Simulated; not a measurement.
# TiAl: random occupations of a lattice

This session takes TiAl and sets out to place the elements on a lattice in several ways and compare the relaxed cells.

Method: DFT PBE, scalar-relativistic, plane waves, PAW.

**1. The structure to begin with**

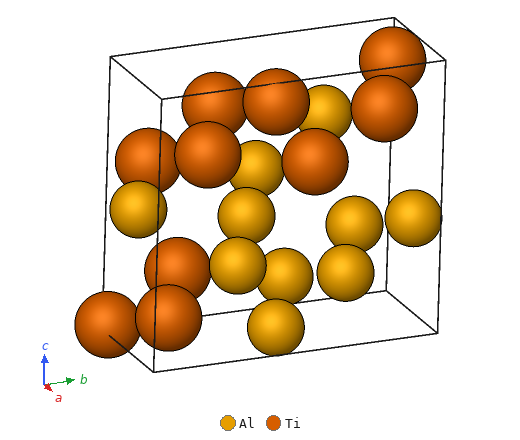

Start, viewed slightly off an axis; aluminium amber, titanium orange. Each atom of the cell is drawn once.

The sites of an ideal bcc lattice, at a guessed lattice constant, take 10 Al, 10 Ti (sublattices apart by semicolons), with a shake of 0.02 Å. Warren-Cowley parameters of the first shell (negative: unlike neighbours preferred): Al-Ti +0.10. In a cell this small the draw can fall short of the order aimed at.

Coordinates:

```cif
data_structure
_symmetry_space_group_name_H-M 'P 1'
_symmetry_Int_Tables_number 1
_cell_length_a 7.0536
_cell_length_b 7.0536
_cell_length_c 7.0536
_cell_angle_alpha 80.915
_cell_angle_beta 80.915
_cell_angle_gamma 80.915
_cell_volume 339.00
loop_
_atom_site_label
_atom_site_type_symbol
_atom_site_fract_x
_atom_site_fract_y
_atom_site_fract_z
_atom_site_occupancy
Al1 Al 0.50068 0.49692 0.99564 1
Al2 Al 0.10238 0.59630 0.10538 1
Al3 Al 0.70254 0.69991 0.19814 1
Al4 Al 0.80150 0.29975 0.29733 1
Al5 Al 0.29918 0.80132 0.29736 1
Al6 Al 0.39963 0.40022 0.40206 1
Al7 Al 0.49917 0.99873 0.49872 1
Al8 Al 0.00612 0.50143 0.49820 1
Al9 Al 0.89991 0.89759 0.40074 1
Al10 Al 0.20002 0.69971 0.70303 1
Ti1 Ti 0.00221 0.99593 0.99935 1
Ti2 Ti 0.60004 0.09827 0.10306 1
Ti3 Ti 0.20057 0.20009 0.19945 1
Ti4 Ti 0.10302 0.10319 0.59781 1
Ti5 Ti 0.59698 0.59996 0.60315 1
Ti6 Ti 0.69705 0.20194 0.70064 1
Ti7 Ti 0.29928 0.29689 0.80576 1
Ti8 Ti 0.80462 0.80095 0.80103 1
Ti9 Ti 0.90627 0.39892 0.89894 1
Ti10 Ti 0.39677 0.90079 0.90081 1
```

**2. Relaxing on a coarse mesh**

A cheap relaxation: coarse mesh, no symmetry, loose thresholds.

Contents of input.yaml:

```yaml
crystal:
  lattice:
    - [-4.8546489, 4.8546489, -1.6182163]
    - [-4.8546489, -1.6182163, 4.8546489]
    - [1.6182163, 4.8546489, 4.8546489]
  atoms:
    - { symbol: Al, position: [0.5006761488, 0.496916576, 0.9956411687] }
    - { symbol: Al, position: [0.1023829581, 0.5962998844, 0.1053827456] }
    - { symbol: Al, position: [0.7025416772, 0.6999083756, 0.1981425761] }
    - { symbol: Al, position: [0.8014966782, 0.2997540597, 0.2973282845] }
    - { symbol: Al, position: [0.2991831667, 0.8013230346, 0.2973617012] }
    - { symbol: Al, position: [0.3996330798, 0.4002215239, 0.4020555822] }
    - { symbol: Al, position: [0.4991668076, 0.9987255508, 0.4987213765] }
    - { symbol: Al, position: [0.0061212884, 0.5014322507, 0.4981999514] }
    - { symbol: Al, position: [0.8999148574, 0.8975935554, 0.4007432283] }
    - { symbol: Al, position: [0.2000211028, 0.6997090442, 0.7030288399] }
    - { symbol: Ti, position: [0.0022105534, 0.9959285168, 0.9993488821] }
    - { symbol: Ti, position: [0.6000443997, 0.0982704966, 0.1030590039] }
    - { symbol: Ti, position: [0.2005718414, 0.2000921167, 0.1994494487] }
    - { symbol: Ti, position: [0.1030167842, 0.1031880827, 0.597805657] }
    - { symbol: Ti, position: [0.5969849887, 0.5999606946, 0.6031491768] }
    - { symbol: Ti, position: [0.6970521527, 0.2019378993, 0.7006390065] }
    - { symbol: Ti, position: [0.2992849548, 0.29688992, 0.8057596013] }
    - { symbol: Ti, position: [0.8046243494, 0.8009508589, 0.8010260178] }
    - { symbol: Ti, position: [0.9062691733, 0.3989201919, 0.8989431298] }
    - { symbol: Ti, position: [0.3967710203, 0.9007938308, 0.90081237] }
  symmetry: { detect: false }
basis:
  ecutwfc: 420
kpoints:
  mp_grid: { grid: [2, 2, 2], shift: [0.5, 0.5, 0.5] }
hamiltonian:
  xc: pbe
scf:
  occupations: { method: gaussian, width: 0.1 }
  lower_state_search: "off"
output:
  forces: true
  stress: true
  eigenvalues: true
relax:
  adjacent_minimum: "off"
  f_tol: 0.04
  max_steps: 50
  cell: { stress_tol: 0.3 }
```

Launch:

```bash
dft run input.yaml --threads 4 --pin off --max-ram 9216MiB --backend cpu --events-out ev --progress --plain --runs-dir out
```

Log, shortened:

```text
Warning: RAYON_NUM_THREADS=4 ignored (pool sized by the plan → 4); use --threads N
[...]
Pseudopotentials: kind: paw
Pseudopotential: Al, paw, valence charge 3, recommended cutoff 420 eV (normal), Al.paw
Pseudopotential: Ti, paw, valence charge 12, recommended cutoff 420 eV (normal), Ti.paw
Functional definition: PBE
[...]
Crystal: 20 atoms, lattice volume = 339.000 Å³
Basis set: ecut = 420 eV, 6645 PW (Γ), exchange–correlation on 96×96×96 points (8 copies of the dense FFT grid, shifted against one another)
Bands: 95, of which v1, the nominal top of the filled ones, is band 75 counted from 1 (74 counted from 0)
Symmetry: 1 space group operations
k-points: 4 of 8 (time reversal used)
[...]
relax step  13: F+E_penalty+E_count = -30377.00040049 eV  Δ(F+E_penalty+E_count) = -4.058e-3 eV  max|allowed force component| = 5.084e-2 eV/Å  Δτ_max = 0.0180 Å  P = -0.005 GPa  Ω = 330.158 Å³  energy of the carried Pulay correction = +2.297e-3 eV  (6 SCF iters, dr2 threshold 4.94e-7 eV, accepted)
relax step  14: F+E_penalty+E_count = -30377.00150028 eV  Δ(F+E_penalty+E_count) = -1.100e-3 eV  max|allowed force component| = 3.364e-2 eV/Å  Δτ_max = 0.0128 Å  P = +0.006 GPa  Ω = 330.090 Å³  energy of the carried Pulay correction = +2.315e-3 eV  (6 SCF iters, dr2 threshold 1.62e-7 eV, accepted)
[...]
SCF iter   1: F=—  HF=-30377.010397 eV  |F-HF|=—  |Δ(HF+E_count)|=         —  Δρ=2.79e-4  dr2=1.29e-5  ethr=5.87e-6  ⟨swp⟩=2.8  Hψ=2129  notcnv=0
```

**3. The output, continued: elements placed on the bcc lattice with like neighbours**

The log, continued:

```text
eigensolver tolerance schedule: the retry pair's looser diagonalisation over-reported the residual by 682.41 of it (diagonalisation noise at an unbounded share of the residual, at the tolerance the schedule requests for it); recorded, not acted on — ethr = c·dr2/N_el stays at c = 1.0e-1
preconditioner: auto → Resta (q_TF=auto, 2.392 Å⁻¹)  ε∞=20.9  [insulator: Δε(μ)=0.133 eV  Ē_g=3.829 eV  σ=0.100 eV  W_gap=0.65  n_scr=80 (ndim 8)  ℏωp=17.1 eV  f_vac=0.000  D(μ)=11.21/eV (n_scr^D=82)  ε∞_Penn≈20.9]
SCF iter   2: F=—  HF=-30377.010693 eV  |F-HF|=—  |Δ(HF+E_count)|=   2.97e-4  Δρ=1.44e-4  dr2=4.66e-6  ethr=8.60e-9  ⟨swp⟩=3.5  Hψ=812  notcnv=0
SCF iter   3: F=—  HF=-30377.010802 eV  |F-HF|=—  |Δ(HF+E_count)|=   1.09e-4  Δρ=8.79e-6  dr2=1.90e-7  ethr=3.11e-9  ⟨swp⟩=3.0  Hψ=752  notcnv=0
SCF iter   4: F=—  HF=-30377.010802 eV  |F-HF|=—  |Δ(HF+E_count)|=   1.77e-7  Δρ=2.74e-6  dr2=1.71e-8  ethr=1.27e-10  ⟨swp⟩=2.5  Hψ=564  notcnv=0
iter 5 did not close the SCF: its close was put off for the readings that it lacked (scf_convergence_deferred on its scf_iter line)
SCF iter   5: F=-30377.010802 eV  HF=-30377.010802 eV  |F-HF|=4.47e-10  |Δ(HF+E_count)|=   1.37e-8  Δρ=5.10e-7  dr2=8.32e-10  ethr=1.14e-11  ⟨swp⟩=2.0  Hψ=476  notcnv=0
SCF iter   6: F=-30377.010802 eV  HF=-30377.010802 eV  |F-HF|=1.82e-11  |Δ(HF+E_count)|=  2.55e-11  Δρ=1.13e-7  dr2=3.83e-11  ethr=1.00e-12  ⟨swp⟩=5.0  Hψ=1248  notcnv=0
SCF 15 converged in 6 iterations: F = -30377.010802 eV  dr2 = 3.83e-11
relax step  15: F+E_penalty+E_count = -30377.01080216 eV  Δ(F+E_penalty+E_count) = -9.302e-3 eV  max|allowed force component| = 3.364e-2 eV/Å  Δτ_max = 0.0000 Å  P = +0.071 GPa  Ω = 330.090 Å³  stress off target by 1.83e-1 GPa  SCF on the basis re-selected at this cell (its energy is not comparable with the rows above)  (6 SCF iters)
basis re-selected at this cell: Δ(F+E_penalty+E_count) = -9.302e-3 eV, ΔP = +0.065 GPa vs the last step (what re-selecting the basis moved, of the pressure what is left beyond the Pulay correction that the steps carried, after the strain that the cell walked since its last selection, with what the two solves' SCF thresholds leave and, on support functions, any second-order correction that the steps lacked; it is no measure of the basis error at this ecutwfc). The dense FFT grid was sized anew with the basis: this SCF ran on 48×54×48 points, the steps before it on 48×48×48, so part of this shift can come from that change (see relax.cell in the input reference). This SCF's stress stands 1.83e-1 GPa from its target on what of the cell is left free (relax.cell.stress_tol is 3.00e-1 GPa) and its largest allowed force component is 3.36e-2 eV/Å (relax.f_tol is 4.00e-2 eV/Å): within both
SCF converged after 6 iterations
Free energy (F): -30377.010802 eV
Harris-Foulkes:  -30377.010802 eV  (|F-HF|=1.82e-11)
Internal energy: -30376.954768 eV  (E = F + TS)
E sigma→0 (E₀):  -30376.982785 eV
Entropy (-TS):   -0.056034 eV (-2.802 meV/atom)
Fermi energy:    10.817083 eV
--- Per-component energies (eV) ---
  E_band       = -1674.284802
  E_kinetic    = 2958.230207
  E_local      = -12260.248980  (includes V_loc(G=0)·N_el)
  E_nonlocal   = 186.831530
  E_hartree    = 5351.531901
  E_xc         = -1375.491579
  E_vxc        = -1513.594363  (∫ρ·V_xc dr)
  E_paw        = -15152.181236  (= ΣΔE_a)
  E_vpaw       = -1748.568595  (= ΣTr[D̂ρ^β])
  E_aug_tail   = 0.001209  (compensation charges beyond the density's cutoff)
  E_ewald      = -10085.627820
  E_smearing   = -0.056034  (= −TS)
  E_closure    = 0.000000  (closes the sum)
  Σ components = -30377.010802   (vs F -30377.010802, Δ=0.00e0)
--- Forces (eV/Å), atoms counted from 1 ---
  atom   1  Al    -0.00280672    -0.00318961    -0.00396501
  atom   2  Al     0.00499277    -0.00107033     0.00058650
  atom   3  Al     0.00234521     0.00454323    -0.00570392
  atom   4  Al     0.00142964    -0.00391880    -0.01178480
  atom   5  Al     0.00538038     0.00633972    -0.00171432
  atom   6  Al    -0.00537370     0.00274300     0.00645239
  atom   7  Al     0.00562320    -0.00741519     0.01640815
  atom   8  Al    -0.00087212     0.00592664     0.00192950
  atom   9  Al    -0.01047451     0.01042248     0.00317872
  atom  10  Al    -0.00003984    -0.00085778    -0.00188726
  atom  11  Ti     0.01336318     0.00013615    -0.00014677
  atom  12  Ti    -0.01437302    -0.02011864    -0.00122535
  atom  13  Ti     0.01048197     0.01171984     0.00268482
  atom  14  Ti    -0.00010026    -0.01424382    -0.00602928
  atom  15  Ti     0.00017725    -0.00728615    -0.00383714
  atom  16  Ti     0.00826451     0.03364265     0.00270410
  atom  17  Ti    -0.00285118    -0.00196497    -0.00456803
  atom  18  Ti     0.00105273    -0.01255029     0.01448766
  atom  19  Ti    -0.00552728    -0.00317409    -0.00222902
  atom  20  Ti    -0.01069355     0.00031461    -0.00534042
  max |Σ_I F_I| component: 1.34e-6 eV/Å
--- Stress (GPa, compression-positive) ---
        0.080264       0.024995      -0.069434
        0.024995      -0.002799       0.014488
       -0.069434       0.014488       0.135621
  P = ⅓ Tr σ = 0.0710 GPa (0.710 kbar)
--- Band table (eV) ---
  k-point 0: bands = ["-45.8689", "-45.8291", "-45.7998", "-45.7854", "-45.7652", "-45.7525", "-45.7458", "-45.7213", "-45.6890", "-45.6480", "-22.3200", "-22.3032", "-22.2860", "-22.2640", "-22.2416", "-22.2267", "-22.2027", "-22.1734", "-22.1554", "-22.1375", "-22.1189", "-22.0877", "-22.0734", "-22.0617", "-22.0435", "-22.0280", "-22.0178", "-21.9992", "-21.9879", "-21.9771", "-21.9583", "-21.9313", "-21.9123", "-21.8979", "-21.8863", "-21.8737", "-21.8604", "-21.8205", "-21.7836", "-21.7127", "1.7940", "3.4611", "3.8205", "4.2332", "4.7005", "5.3513", "5.7191", "5.7937", "6.3398", "6.8206", "7.2720", "7.6877", "8.1519", "8.3723", "8.4773", "8.6389", "8.6524", "8.7309", "9.0078", "9.1783", "9.2615", "9.3199", "9.4964", "9.5484", "9.6332", "9.7173", "9.8416", "9.9416", "10.0428", "10.2495", "10.3314", "10.4057", "10.5580", "10.6053", "10.7439", "10.9064", "11.1091", "11.1837", "11.2981", "11.3290", "11.4559", "11.6187", "11.6691", "11.7477", "11.8311", "11.8778", "11.9837", "12.0838", "12.2552", "12.3468", "12.3865", "12.5257", "12.6085", "12.7370", "12.8086"]
  k-point 1: bands = ["-45.8688", "-45.8291", "-45.7981", "-45.7861", "-45.7708", "-45.7503", "-45.7421", "-45.7221", "-45.6894", "-45.6480", "-22.3200", "-22.3032", "-22.2844", "-22.2654", "-22.2343", "-22.2232", "-22.2074", "-22.1806", "-22.1692", "-22.1349", "-22.1039", "-22.0849", "-22.0785", "-22.0639", "-22.0447", "-22.0312", "-22.0186", "-21.9935", "-21.9892", "-21.9734", "-21.9616", "-21.9302", "-21.9105", "-21.8981", "-21.8854", "-21.8709", "-21.8607", "-21.8216", "-21.7866", "-21.7127", "1.8940", "3.3912", "3.6903", "3.9179", "4.6028", "5.4813", "5.8176", "6.4420", "6.7460", "6.9228", "7.3649", "7.6146", "7.8593", "8.0854", "8.2379", "8.3505", "8.5847", "8.7783", "9.0000", "9.0588", "9.1040", "9.3458", "9.5154", "9.6679", "9.7683", "9.8465", "9.9212", "9.9751", "10.1090", "10.2163", "10.2754", "10.3498", "10.5065", "10.6008", "10.7387", "10.8771", "11.0109", "11.1722", "11.2195", "11.3084", "11.4042", "11.5201", "11.5778", "11.7044", "11.8191", "11.9305", "12.0049", "12.1003", "12.1934", "12.3683", "12.4413", "12.5459", "12.5917", "12.6254", "12.7625"]
  k-point 2: bands = ["-45.8682", "-45.8301", "-45.7997", "-45.7856", "-45.7663", "-45.7511", "-45.7449", "-45.7217", "-45.6891", "-45.6481", "-22.3193", "-22.3036", "-22.2826", "-22.2597", "-22.2507", "-22.2321", "-22.1951", "-22.1790", "-22.1546", "-22.1475", "-22.1169", "-22.0799", "-22.0670", "-22.0605", "-22.0379", "-22.0301", "-22.0228", "-21.9987", "-21.9879", "-21.9737", "-21.9608", "-21.9272", "-21.9119", "-21.9028", "-21.8864", "-21.8758", "-21.8619", "-21.8206", "-21.7842", "-21.7119", "2.0096", "2.9744", "3.6031", "4.0410", "5.1314", "5.7478", "6.0120", "6.2574", "6.4319", "6.7583", "7.0797", "7.4267", "7.8571", "8.0486", "8.2524", "8.3370", "8.4708", "8.9041", "9.1231", "9.1838", "9.2813", "9.4091", "9.5044", "9.5948", "9.6731", "9.8082", "9.8860", "9.9198", "10.1358", "10.2287", "10.2820", "10.3871", "10.6019", "10.6601", "10.7421", "10.9156", "10.9621", "11.1539", "11.2631", "11.3866", "11.4303", "11.5295", "11.5889", "11.7720", "11.8312", "11.9268", "12.0778", "12.1249", "12.2189", "12.3425", "12.4811", "12.5913", "12.6273", "12.6918", "12.7561"]
  k-point 3: bands = ["-45.8681", "-45.8301", "-45.7982", "-45.7872", "-45.7688", "-45.7502", "-45.7425", "-45.7220", "-45.6896", "-45.6481", "-22.3193", "-22.3026", "-22.2834", "-22.2651", "-22.2465", "-22.2198", "-22.2036", "-22.1837", "-22.1618", "-22.1421", "-22.1014", "-22.0824", "-22.0768", "-22.0620", "-22.0422", "-22.0359", "-22.0197", "-21.9983", "-21.9795", "-21.9719", "-21.9629", "-21.9278", "-21.9153", "-21.8993", "-21.8854", "-21.8732", "-21.8610", "-21.8213", "-21.7873", "-21.7115", "1.9507", "3.0662", "3.6147", "4.0748", "5.1358", "5.7490", "6.0605", "6.1753", "6.4067", "6.6802", "7.1656", "7.3432", "7.6174", "7.9768", "8.1159", "8.6132", "8.7252", "8.8678", "9.0011", "9.1023", "9.1937", "9.3327", "9.6166", "9.6757", "9.7906", "9.8543", "9.9154", "10.0338", "10.0682", "10.2242", "10.3520", "10.4038", "10.5238", "10.5893", "10.6807", "10.9231", "11.0992", "11.2261", "11.3132", "11.3911", "11.4588", "11.5417", "11.6074", "11.6926", "11.8226", "11.9214", "12.0198", "12.0865", "12.2699", "12.3368", "12.4035", "12.5220", "12.6454", "12.6871", "12.7914"]
--- Relaxed structure (14 steps of the walk, 13 accepted, 1 SCFs on fresh bases) ---
  F+E_penalty+E_count = -30377.01080216 eV   max|allowed force component| = 3.364e-2 eV/Å   (the final SCF, on the basis selected at the relaxed cell)
  cell:  # Å, volume = 330.0902 Å³
    - [-5.023907886543042, 4.29428339951807, -1.4989986091506151]
    - [-5.224192855998849, -1.38307452910131, 5.242910548033406]
    - [1.5331057066690765, 4.3548028918130415, 5.1031450708725705]
  atoms:
    - { symbol: Al, position: [0.49029310755768324, 0.4465508324552284, 0.983874152372041] }
    - { symbol: Al, position: [0.10406466865010783, 0.6506210756263896, 0.1063129493671057] }
    - { symbol: Al, position: [0.6949531549444063, 0.6517997918196232, 0.187668212840798] }
    - { symbol: Al, position: [0.8029913744183801, 0.24577864662817087, 0.29482702314730147] }
    - { symbol: Al, position: [0.3063571742010044, 0.8449740034413834, 0.3078805405094687] }
    - { symbol: Al, position: [0.4120125154034382, 0.4465155358672003, 0.39989864123525776] }
    - { symbol: Al, position: [0.5107645544085332, 1.0461731376023438, 0.5099669994218046] }
    - { symbol: Al, position: [-0.01672521301869867, 0.4532275467475924, 0.4918702563038515] }
    - { symbol: Al, position: [0.8834554620493928, 0.84957995298236, 0.4035118362343085] }
    - { symbol: Al, position: [0.1872133054079504, 0.647762198439702, 0.694248109171453] }
    - { symbol: Ti, position: [0.02099008959123083, 1.0500986883381218, 1.0275727091110216] }
    - { symbol: Ti, position: [0.5978987531883171, 0.04718466414994307, 0.10326813959133023] }
    - { symbol: Ti, position: [0.21441268523986212, 0.2543408216767355, 0.2170646916669377] }
    - { symbol: Ti, position: [0.09966321692821359, 0.042550893355691954, 0.5915848013776426] }
    - { symbol: Ti, position: [0.589207678398497, 0.6466627975346216, 0.5970157849143817] }
    - { symbol: Ti, position: [0.7168432650839774, 0.24393417597626132, 0.7138767733191478] }
    - { symbol: Ti, position: [0.2944954119435205, 0.2514156823928382, 0.7725146311131539] }
    - { symbol: Ti, position: [0.8099102640323581, 0.8648938889089678, 0.8136341402168784] }
    - { symbol: Ti, position: [0.9014569012190378, 0.44859597056975703, 0.9022980506542978] }
    - { symbol: Ti, position: [0.3977096132527894, 0.8561561590870695, 0.8877093057318185] }
```

Run time: 76 s. Hardware: 4 threads of AMD EPYC 7R43 (Zen 3), shared host; peak memory 0.94 GiB.

The steps of the relaxation:

```tsv
step	energy from step 1 (eV/cell)	largest force component (eV/Å)	pressure (GPa)	volume (Å³)
1	0.0000	0.7278	-2.88	339.00
2	-0.1777	0.6701	4.58	318.81
3	-0.4810	0.1509	-0.64	332.55
4	-0.4955	0.2103	0.21	330.62
5	-0.5357	0.0641	0.07	330.48
6	-0.5840	0.1850	0.12	330.66
7	-0.7199	0.2082	0.27	330.23
8	-0.9151	0.2729	0.44	329.69
9	-1.1549	0.3689	0.71	329.13
10x	-1.1528	0.6398	-0.64	333.18
11	-1.3605	0.1772	0.26	329.62
12	-1.3965	0.0889	-0.11	330.49
13	-1.4006	0.0508	0.00	330.16
14	-1.4017	0.0336	0.01	330.09
15	-1.4110	0.0336	0.07	330.09
```

Step 1 is the start. Step 15 repeats the geometry before on a plane-wave basis chosen anew for that cell, so the energy can jump there without any move; the table keeps such jumps. 1 step was tried and not accepted (10; marked x where the table lists them).

| input's cell | before | after | change |
| --- | --- | --- | --- |
| a (Å) | 7.054 | 6.777 | -3.9 % |
| b (Å) | 7.054 | 7.529 | +6.7 % |
| c (Å) | 7.054 | 6.882 | -2.4 % |
| α (°) | 80.92 | 75.79 | -5.13° |
| β (°) | 80.92 | 85.88 | +4.97° |
| γ (°) | 80.92 | 75.88 | -5.03° |
| volume (Å³/atom) | 16.95 | 16.50 | -2.6 % |

Largest move: Ti11, 0.54 Å, apart from the change of the cell.

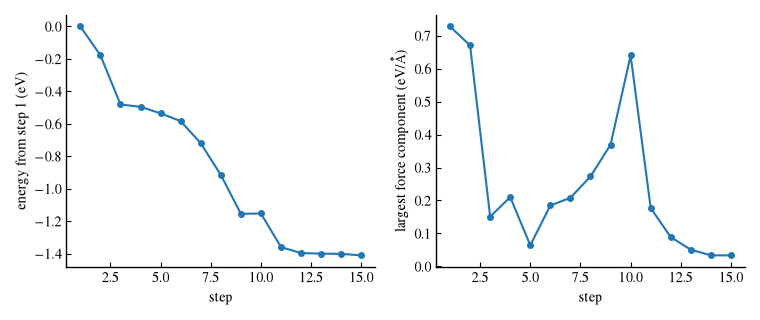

How energy and force went from step to step.

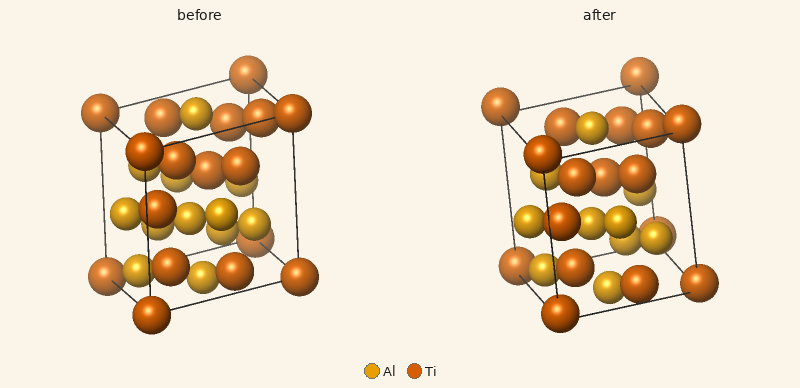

Before and after, at one scale, seen slightly off an axis. One cell is drawn; atoms on the faces stand again on the opposite ones.

[end of part 1 of 3]
